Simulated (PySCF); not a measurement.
## Electronic structure of C3HF5OS (SMILES FC(F)OC(=S)C(F)(F)F) in real space

```yaml
atoms:
  - { symbol: F, position_ang: [1.9749, 0.8502, 1.4057] }
  - { symbol: C, position_ang: [1.6957, 0.2526, 0.2529] }
  - { symbol: F, position_ang: [2.4351, 0.8399, -0.6974] }
  - { symbol: O, position_ang: [0.3517, 0.4536, 0.0008] }
  - { symbol: C, position_ang: [-0.2929, -0.3965, -0.8148] }
  - { symbol: S, position_ang: [0.3175, -1.6715, -1.5795] }
  - { symbol: C, position_ang: [-1.7630, 0.0211, -0.9222] }
  - { symbol: F, position_ang: [-2.4596, -0.8257, -1.6715] }
  - { symbol: F, position_ang: [-2.3396, 0.0626, 0.2819] }
  - { symbol: F, position_ang: [-1.8825, 1.2342, -1.4649] }
  - { symbol: H, position_ang: [1.9681, -0.8178, 0.3028] }
```

Geometry: GFN2-xTB.

Computed with PBE0/pcSseg-1, SCF density, gas phase, non-relativistic in PySCF.

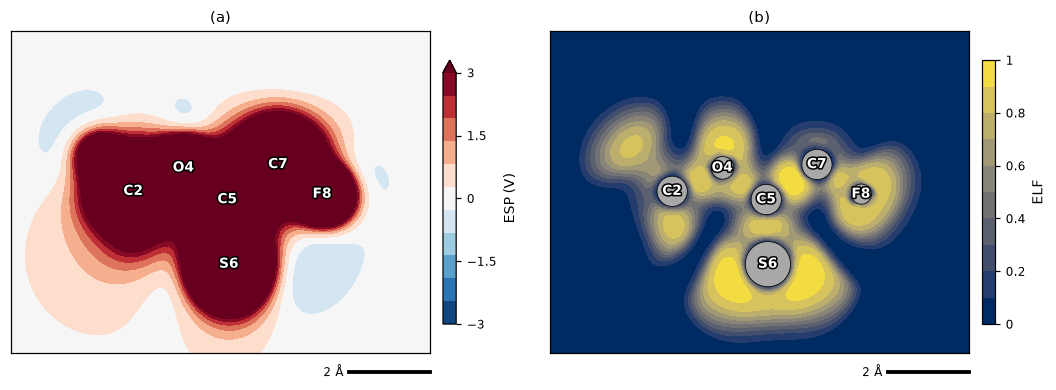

Figure 1. (a) molecular electrostatic potential; (b) ELF on the plane of atoms C5, C7 and F8. Grey discs cover the atomic cores in the ELF map.

Question: What does the map show?

Answer: The section cuts through C, O, S and F sites.
C–F (1.33 Å): the ELF peaks at about 0.85 between the atoms (a shared but strongly polarised pair).
C–O (1.34 Å): the ELF peaks at about 0.90 between the atoms; a shared but strongly polarised pair.
C–C (1.53 Å): the ELF peaks at about 1 between the atoms: localised, covalent bonding.
C–S (1.61 Å): the ELF peaks at about 0.90 between the atoms (localised, covalent bonding).
The ELF also peaks beside S6, F8, F1 and O4, away from the bonds: lone-pair regions.
In this plane, outside the dense part of the molecule, the potential is most negative (−0.6 V) near S6.

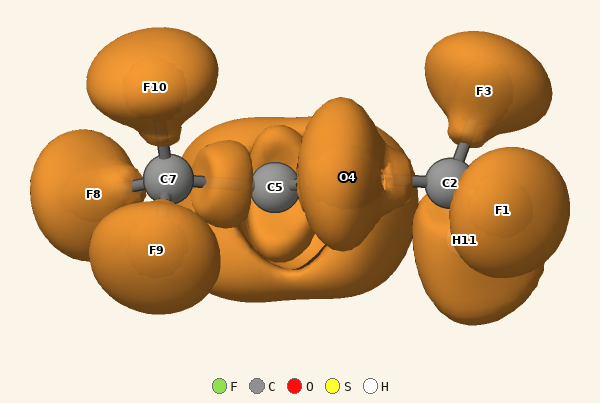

Figure 2. Isosurface of the ELF at 0.75 (orange), seen from one side. Only the valence region is drawn (cores and ρ < 0.01 e/Å³ removed).

Question: Where are the electrons localised?

Answer: The surface consists of one region between bonded C–C atoms (shared pairs), one region between bonded C–S atoms (shared pairs), one region around a hydrogen nucleus, five regions on F in which the atom's valence shell and bonds are merged, one region on O in which the atom's valence shell and bonds are merged and one ring or bowl of non-bonding electrons around S.

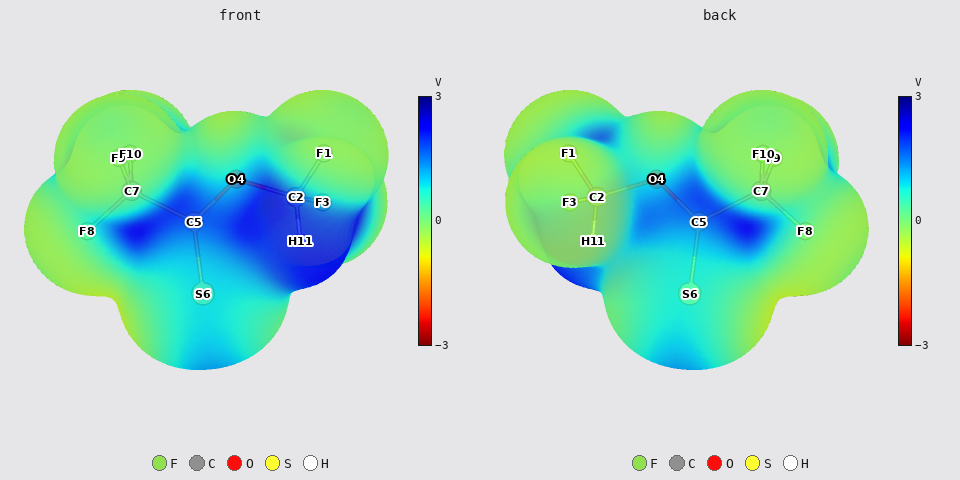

Figure 3. The molecular electrostatic potential painted on the density surface at 0.004 e/bohr³, seen from the front and from behind; the colour scale runs from red (negative) to blue (positive).

Question: Where is the surface potential most negative and most positive?

Answer: The most negative region (about −0.5 V) lies over S6 and F8, the most positive (about +2.3 V) over C2, C7 and H11.

Question: How polar is the molecule by this calculation?

Answer: Its dipole moment is 1.57 D.

Cost: the PBE0/pcSseg-1 NMR shielding run behind this (11 atoms in its input) took 42 s on one thread (processor not recorded).
